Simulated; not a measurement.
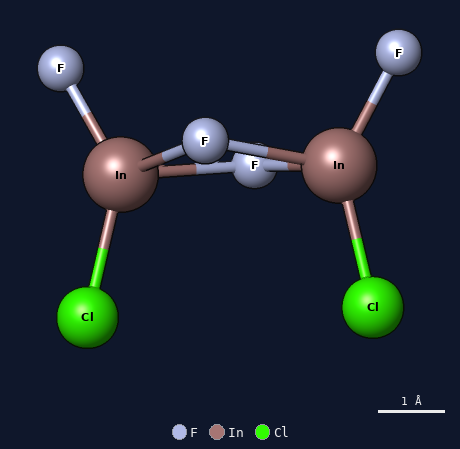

This is the input geometry for a relaxation of In2Cl2F4. A ball-and-stick model, seen at a tilt.

The start comes from GFN2-xTB.

Theory: RKS PBE0-D4/def2-TZVP.

The input:
```yaml
crystal:
  periodic: [false, false, false]
  atoms:
    - {symbol: F, position_ang: [-0.124220, -2.140380, 2.428850]}
    - {symbol: In, position_ang: [0.673860, -1.391530, 0.806010]}
    - {symbol: Cl, position_ang: [2.438290, -1.839790, -0.533940]}
    - {symbol: F, position_ang: [0.587800, 0.819190, 0.943280]}
    - {symbol: In, position_ang: [-0.758100, 1.395660, -0.716910]}
    - {symbol: F, position_ang: [-2.249380, 2.321950, 0.145890]}
    - {symbol: Cl, position_ang: [0.467210, 1.627610, -2.602330]}
    - {symbol: F, position_ang: [-1.035470, -0.792700, -0.470860]}
basis:
  gaussian: {orbitals: def2-TZVP}
hamiltonian: {xc: pbe0, dispersion: d4}
relax: {f_tol: 0.005, max_steps: 150}
```

Command:
```bash
dft run in.yaml --threads 2 --pin off --events-out ev --progress --plain --max-ram 20480MiB --backend cuda --devices 0, --max-vram 18GiB
```

Q: Where does the relaxation end?

A: The largest moves after the best rigid fit, 0.52 Å, are those of Cl3 and Cl7. Largest moves by element: Cl 0.52 Å, F 0.40 Å, In 0.09 Å. Near-neighbour distances that change, for instance: In2–F4 2.217 → 2.101 Å, F4–In5 2.214 → 2.101 Å, F1–In2 1.957 → 1.916 Å, In2–Cl3 2.260 → 2.273 Å. Among the angles between lasting bonds that change: Cl7–In5–F8 105.2° → 111.4°, F6–In5–Cl7 137.1° → 131.4°, Cl3–In2–F8 108.3° → 111.5°. The energy falls by 0.353 eV in 11 accepted moves (12 points after the start). Largest force component: 1.6 eV/Å at the start, 0.0046 eV/Å at the end. The line search rejected the trial step at point 5 of the run, counted from 0.

The structure at the end:

```xyz
8

F    -0.2866   -1.7748    2.3778
In    0.6479   -1.3197    0.7687
Cl    2.4541   -2.2643   -0.2384
F     0.7467    0.7785    0.7111
In   -0.7243    1.3253   -0.6863
F    -2.2211    1.9612    0.3262
Cl    0.2019    2.0670   -2.6255
F    -0.8186   -0.7732   -0.6336
```

After the run, drawn alike:

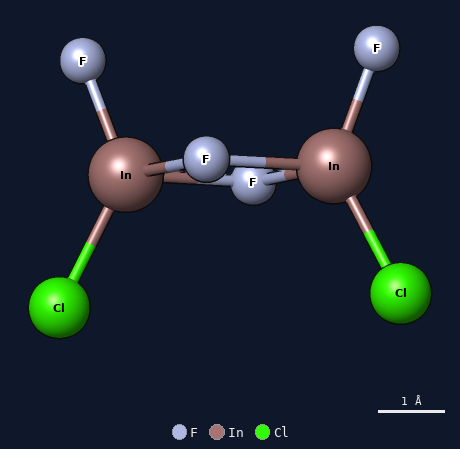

Cost: the PBE0-D4/def2-TZVP relaxation behind this (8 atoms in its input) needed 22 s (wall time) on one NVIDIA H100 GPU, with 2 threads (processor not recorded). The GPU was shared, so the time is rough. The program was a development build.
